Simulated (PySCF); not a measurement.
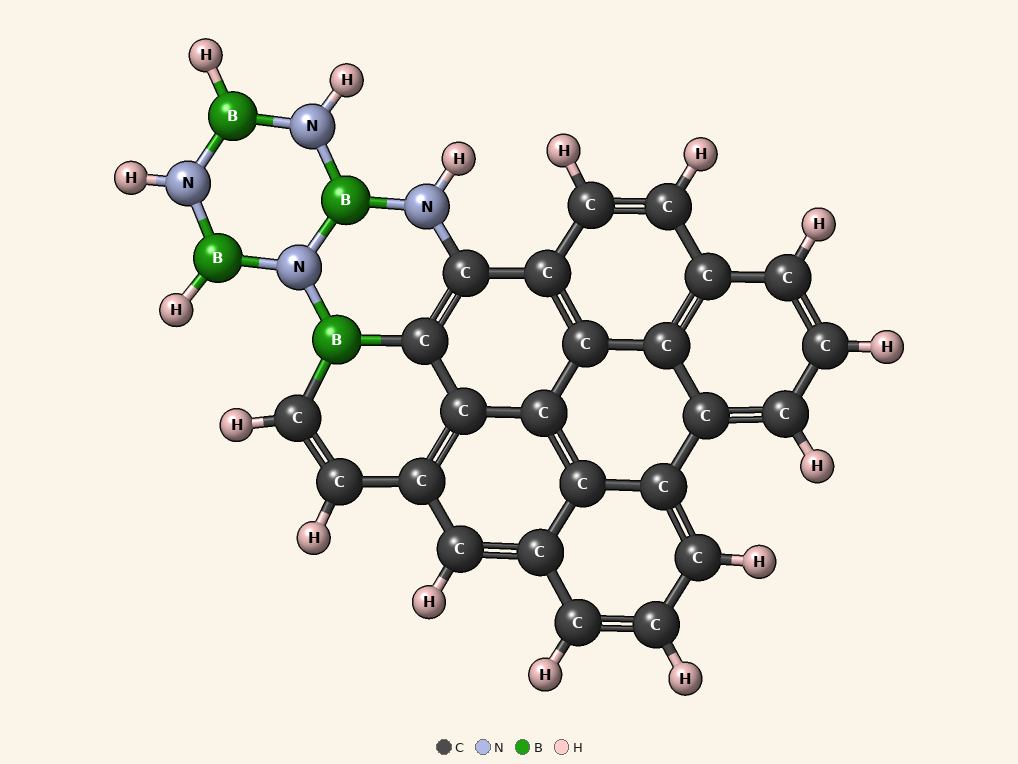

Computed geometry: GFN2-xTB optimisation. No frequency run is at hand to confirm it as a minimum. Properties computed with B3LYP/6-31G*, gas phase (PySCF 2.14.0). Excitations: vertical, linear response.

> Estimate the brightest of the 8 lowest singlets.

3.57 eV.

> What is the lowest vertical singlet excitation?

2.74 eV.

> Give the HOMO energy (Kohn–Sham orbital) at this level.

−5.03 eV.

> What is the mean static polarisability?

362.1 bohr³.

The geometry is semi-empirical. Around B such bond lengths and angles can be off by a tenth of an ångström or more and by several degrees, and values that hang on the shape move with them.

Time and hardware: the TDDFT B3LYP/6-31G* run behind this (48 atoms in its input) took 9.1 min of wall time on 2 threads of Intel Xeon at 2.5 GHz, with a peak memory of 1.6 GiB. The host was shared with other jobs, which can slow a run.
